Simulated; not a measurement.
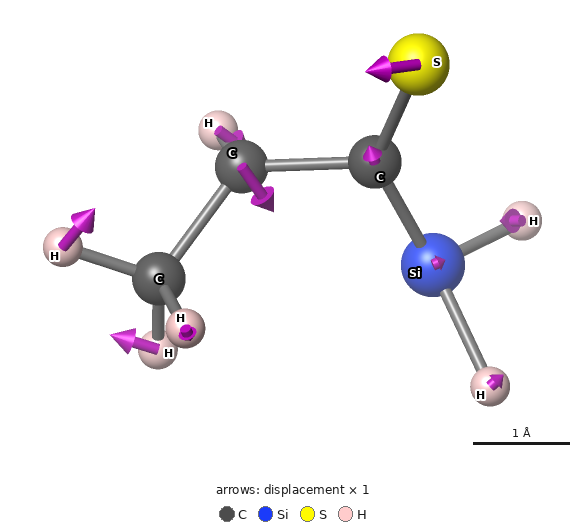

This is a relaxation of C3H6SSi. The starting structure is drawn; purple arrows show the displacements, at their true length. The two geometries are superimposed by the best rigid fit.

A ball-and-stick model, seen at a tilt.

The run was meant to prepare an end point of a later path (inversion) calculation, from a guessed geometry; whether the relaxed structure still is that end point isn't judged here.

Theory: RKS BHLYP-D4/def2-SVP.

Input
```yaml
crystal:
  periodic: [false, false, false]
  atoms:
    - { symbol: C, position_ang: [-1.0253, 0.1831, 0.8835] }
    - { symbol: C, position_ang: [-0.5748, -0.566, -0.3143] }
    - { symbol: Si, position_ang: [1.6361, 0.1776, -0.5111] }
    - { symbol: C, position_ang: [0.2786, 0.0096, -1.3411] }
    - { symbol: S, position_ang: [-0.3479, 0.2845, -2.8491] }
    - { symbol: H, position_ang: [-1.2037, 1.3027, 0.6233] }
    - { symbol: H, position_ang: [-0.3816, 0.1389, 1.7399] }
    - { symbol: H, position_ang: [-2.0135, -0.1472, 1.1615] }
    - { symbol: H, position_ang: [-0.339, -1.569, 0.0148] }
    - { symbol: H, position_ang: [2.18255, 1.56638, -0.24808] }
    - { symbol: H, position_ang: [2.82494, -0.67554, -0.88113] }
basis:
  gaussian: { orbitals: def2-SVP }
hamiltonian:
  xc: { name: BHLYP }
  dispersion: d4
relax:
  f_tol: 0.015
  max_steps: 40
```

Run as
```bash
dft run input.yaml --threads 2 --pin off --max-ram 3072MiB --backend cpu --events-out ev --progress --plain --runs-dir out
```

### What did the optimiser do to the structure, and how much energy did it gain?

After 14 accepted moves (15 points after the start) the energy has fallen by 80.8 kcal/mol. Largest force component: 8.8 eV/Å at the start, 0.015 eV/Å at the end. The line search rejected the trial step at point 12 of the run, counted from 0. C2 moves most after the best rigid fit: 0.67 Å. By element the largest moves are C 0.67 Å, S 0.65 Å, H 0.61 Å, Si 0.15 Å. Among the contacts that change: C2–Si3 2.341 → 1.892 Å, Si3–C4 1.600 → 1.848 Å, C1–H6 1.163 → 1.093 Å, C4–S5 1.656 → 1.601 Å. New bonds form: C2–Si3 (2.34 → 1.89 Å). Bond angles that change, for instance: C2–C4–Si3 100.0° → 68.2°, C2–C4–S5 119.1° → 135.2°, Si3–C4–S5 140.9° → 150.6°. The run took 53 s on 2 threads of Arm Neoverse V1 (shared host), peak memory 0.24 GiB.
